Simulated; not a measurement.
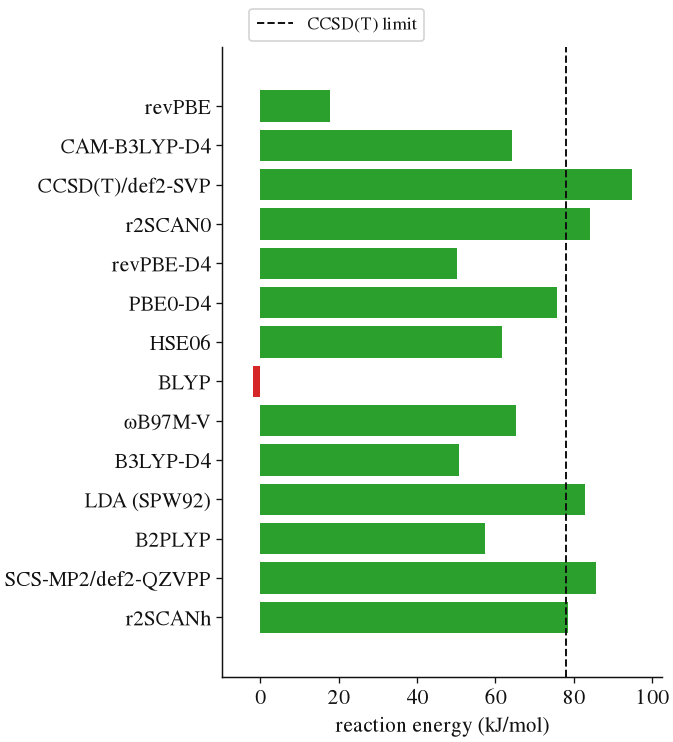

Electronic reaction energy of GeSi₂NH₇ClF ([F][GeH]([Cl])[N]([SiH3])[SiH3]) → GeClF ([F][Ge][Cl]) [singlet] + Si₂NH₇ ([SiH3]N[SiH3]) (SMILES in brackets) at several levels (functionals in def2-TZVPP unless a basis is named), isolated molecules at PBE0-D4 triple-zeta geometries, minima by their frequencies, no zero-point or thermal terms. The line is frozen-core CCSD(T) at the basis limit (MP2 extrapolated from triple and quadruple zeta, plus CCSD(T) less MP2 in a smaller set). B2PLYP holds a correlation term that converges slowly with the basis, so part of the distance to the limit is basis error. No dispersion term is added to revPBE, r2SCAN0, HSE06, BLYP, B2PLYP and r2SCANh. The distance of CCSD(T)/def2-SVP and SCS-MP2/def2-QZVPP to the limit includes basis error. The limit lies 16.5 kJ/mol from CCSD(T)/def2-TZVPP, so the line itself is uncertain by a part of that.

> What do zero-point energy and temperature add?

Zero-point change −0.2 kJ/mol; at 298.15 K and 1 bar the CCSD(T) limit plus thermal terms gives an enthalpy of reaction of 79.2 and a free energy of 23.9 kJ/mol (harmonic PBE0-D4 modes, ideal gas).

> What range do the values span, the line included?

From −1.9 kJ/mol (BLYP) to 94.8 kJ/mol (CCSD(T)/def2-SVP).

Caveats: no scalar relativity up to krypton; outer-core shells are correlated without core-valence functions, which makes the correlated values less sure; one conformer of each flexible molecule.
